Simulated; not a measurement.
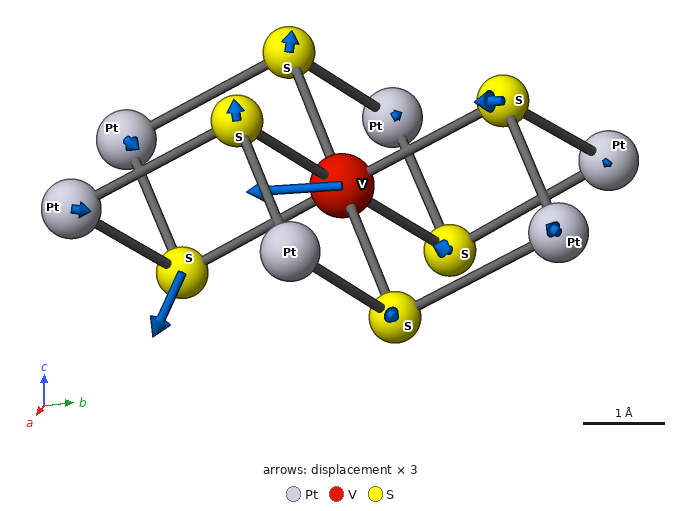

This is a relaxation of a slab of composition Pt15VS32. The starting structure is drawn; blue arrows show the displacements, 3 times their true length.

Style: ball-and-stick. Shown: the atoms within 4.2 Å of the atom that moves most (axes of the cell of the calculation, outlined in the plane, without the vacuum (origin shifted)), slightly off an axis.

Level of theory: DFT, PBEsol, PAW, plane waves.

Input
```yaml
crystal:
  lattice:
    - [14.143524, 0.000000, 0.000000]
    - [-7.071760, 12.248652, 0.000000]
    - [0.000000, 0.000000, 18.000000]
  atoms:
    - { symbol: Pt, position: [0.001274, 0.001422, 0.500615] }
    - { symbol: Pt, position: [0.998041, 0.250376, 0.499040] }
    - { symbol: Pt, position: [0.998868, 0.501237, 0.501094] }
    - { symbol: Pt, position: [0.998082, 0.747507, 0.498959] }
    - { symbol: Pt, position: [0.249839, 0.000067, 0.499802] }
    - { symbol: Pt, position: [0.250001, 0.250905, 0.500556] }
    - { symbol: Pt, position: [0.250767, 0.497920, 0.500472] }
    - { symbol: Pt, position: [0.251580, 0.753144, 0.500309] }
    - { symbol: Pt, position: [0.499894, 0.999819, 0.501081] }
    - { symbol: Pt, position: [0.498200, 0.249134, 0.499337] }
    - { symbol: Pt, position: [0.500257, 0.748092, 0.501855] }
    - { symbol: Pt, position: [0.748494, 0.000131, 0.499690] }
    - { symbol: Pt, position: [0.752162, 0.249831, 0.500176] }
    - { symbol: Pt, position: [0.749406, 0.502076, 0.501084] }
    - { symbol: Pt, position: [0.752838, 0.751783, 0.499047] }
    - { symbol: V, position: [0.500515, 0.500760, 0.500002], spin: 3 }
    - { symbol: S, position: [0.083726, 0.166186, 0.568676] }
    - { symbol: S, position: [0.081568, 0.414814, 0.566183] }
    - { symbol: S, position: [0.081453, 0.667309, 0.567672] }
    - { symbol: S, position: [0.083886, 0.919301, 0.565859] }
    - { symbol: S, position: [0.332386, 0.165381, 0.567201] }
    - { symbol: S, position: [0.335158, 0.418651, 0.568040] }
    - { symbol: S, position: [0.330415, 0.662749, 0.567943] }
    - { symbol: S, position: [0.330934, 0.916351, 0.567607] }
    - { symbol: S, position: [0.582240, 0.166380, 0.568109] }
    - { symbol: S, position: [0.587344, 0.420528, 0.567878] }
    - { symbol: S, position: [0.587399, 0.667222, 0.566226] }
    - { symbol: S, position: [0.582680, 0.914512, 0.567124] }
    - { symbol: S, position: [0.834756, 0.169642, 0.568562] }
    - { symbol: S, position: [0.835820, 0.417700, 0.569138] }
    - { symbol: S, position: [0.832799, 0.666245, 0.566991] }
    - { symbol: S, position: [0.839591, 0.919057, 0.567032] }
    - { symbol: S, position: [0.167743, 0.082277, 0.432206] }
    - { symbol: S, position: [0.168029, 0.334335, 0.433355] }
    - { symbol: S, position: [0.163395, 0.581996, 0.432207] }
    - { symbol: S, position: [0.166203, 0.832464, 0.431148] }
    - { symbol: S, position: [0.417536, 0.083549, 0.431688] }
    - { symbol: S, position: [0.416502, 0.335819, 0.432707] }
    - { symbol: S, position: [0.415594, 0.583933, 0.432437] }
    - { symbol: S, position: [0.419222, 0.832403, 0.433445] }
    - { symbol: S, position: [0.666160, 0.083990, 0.431040] }
    - { symbol: S, position: [0.665008, 0.335921, 0.434463] }
    - { symbol: S, position: [0.667505, 0.583083, 0.433510] }
    - { symbol: S, position: [0.668505, 0.834382, 0.432734] }
    - { symbol: S, position: [0.917352, 0.083530, 0.433475] }
    - { symbol: S, position: [0.915569, 0.332319, 0.432538] }
    - { symbol: S, position: [0.918426, 0.583966, 0.432739] }
    - { symbol: S, position: [0.916128, 0.832673, 0.433647] }
kpoints:
  mp_grid: { grid: [1, 1, 1] }
hamiltonian:
  xc: pbesol
magnetization:
  spin_polarized: true
scf:
  occupations: { method: fermi_dirac, width: 0.01 }
relax:
  f_tol: 0.03
  max_steps: 80
  escape_saddle: false
  adjacent_minimum: "off"
output:
  forces: true
  eigenvalues: true
  populations: true
```

Launched with:
```bash
dft run in.yaml --threads 4 --pin off --max-ram 42750MiB --runs-dir r --events-out ev --progress --plain --backend cuda --devices 0, --max-vram 37GiB
```

What did the optimiser do to the structure, and how much energy did it gain?

Answer. The atom that moves furthest relative to the layer's centre is V16 (0.41 Å within the plane). By element the largest moves are V 0.41 Å, S 0.30 Å, Pt 0.09 Å. The cell doesn't change. Near-neighbour distances that change, for instance: V16–S27 2.362 → 2.611 Å, V16–S43 2.370 → 2.476 Å, V16–S38 2.356 → 2.258 Å, V16–S39 2.391 → 2.476 Å. Among the angles between lasting bonds that change: S22–V16–S43 179.1° → 161.0°, S22–V16–S38 84.0° → 100.3°, S26–V16–S38 85.2° → 100.3°. After 7 accepted moves (8 points after the start) the energy has fallen by 0.749 eV per cell of the calculation. Largest force component: 1.1 eV/Å at the start, 0.02 eV/Å at the end. 1 step only repeated the SCF at the same geometry. Cost: 76 s on 1 × NVIDIA H100 80GB HBM3 with 4 threads of AMD EPYC 7R13 Processor, peak memory 2.1 GiB.
